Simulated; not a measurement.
System: MgBH₅.

```
Mg B H
1.0
    -0.08980   -3.85356   -3.90653
    -0.00538    4.12440   -4.07582
     3.60572    0.04264    0.03779
Mg B H
2 2 10
Direct
  0.50000 0.97841 0.00000
  0.00000 0.47841 0.00000
  0.49997 0.41874 0.00015
  0.99997 0.91874 0.00015
  0.87063 0.03952 0.19086
  0.37063 0.53952 0.19086
  0.99987 0.41449 0.50001
  0.49987 0.91449 0.50001
  0.62901 0.53992 0.80988
  0.12901 0.03992 0.80988
  0.61904 0.30292 0.22523
  0.11904 0.80292 0.22523
  0.88117 0.80314 0.77473
  0.38117 0.30314 0.77473
```

Space group C2 (the run itself found P1); a cell that goes back to a database of computed crystals (as listed there, or changed since), not necessarily the ambient phase; started from the SiSnPd5-123 prototype, which need not be the ambient phase; changed on purpose from its base cell (shaken).

Method: DFT, PBEsol, plane waves, PAW.

> Predict the valence pseudo-density and electron localisation function between the atoms.

Mg–H (1.84 Å): ρ is about 0.26 e/Å³ halfway; the ELF climbs to about 1 towards the hydrogen.

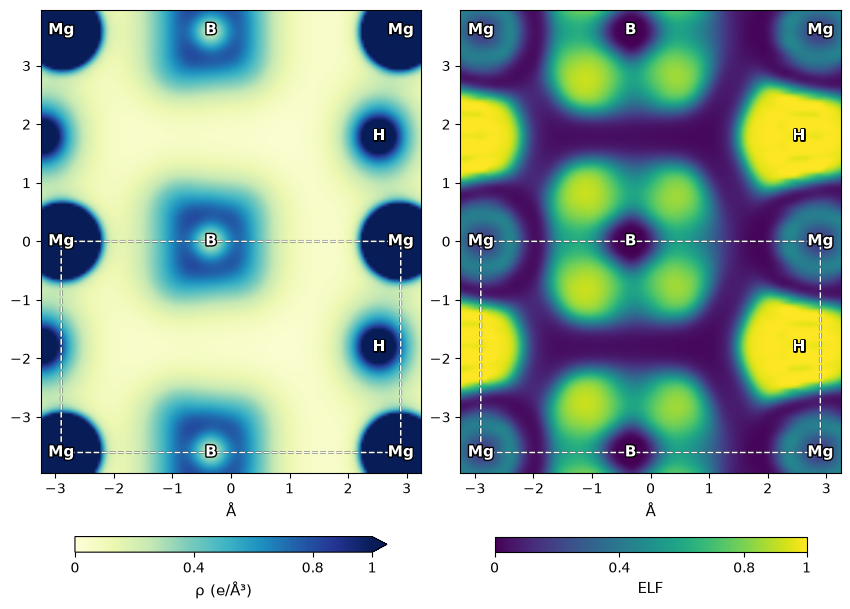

Computed valence pseudo-density and electron localisation function on the (100) plane of the conventional cell, in this order. 

Core electrons are frozen (PAW), and the valence fields are smoothed inside the atomic spheres.

The PBEsol relaxation behind this (7 atoms in its input) took 64 s (wall time) on 4 threads of Arm Neoverse V1, with a peak memory of 0.44 GiB. Launch command: `dft run input.yaml --threads 4 --pin off --max-ram 4608MiB --backend cpu --events-out ev --progress --plain --runs-dir out`. The host was shared, so the time is rough. The program was a development build.
